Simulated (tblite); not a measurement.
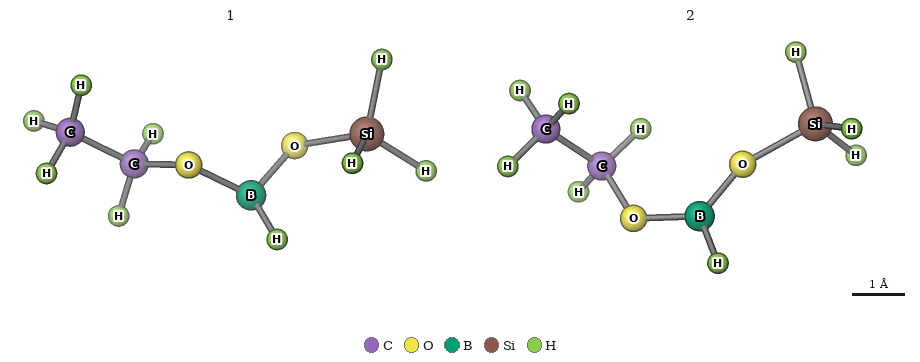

Two geometries of C2H9BO2Si, drawn at one scale. One is the start of a relaxation, the other its converged end. Style: ball-and-stick. Shown face on.

The calculation used GFN2-xTB geometry optimisation, gas phase in tblite. 

### Which of the two is the end point?

Structure 2 is the relaxed one. After 78 geometry steps the energy has fallen by 2.117 eV. An O atom moves most after the best rigid fit: 1.14 Å. Largest moves by element: O 1.14 Å, H 1.05 Å, B 0.78 Å, C 0.31 Å, Si 0.29 Å. Among the contacts that change: B–Si 2.539 → 2.880 Å, B–O 1.468 → 1.337 Å, O–Si 1.708 → 1.606 Å, C–H 1.134 → 1.087 Å. Bond angles that change, for instance: B–O–Si 106.5° → 155.9°, C–O–B 109.8° → 123.9°, O–B–O 114.2° → 122.7°. Among other motions, groups turn about C–O by about 65°, O–Si by about 30°. Cost: 0.68 s on 1 thread of Arm Neoverse N1, on a shared host.
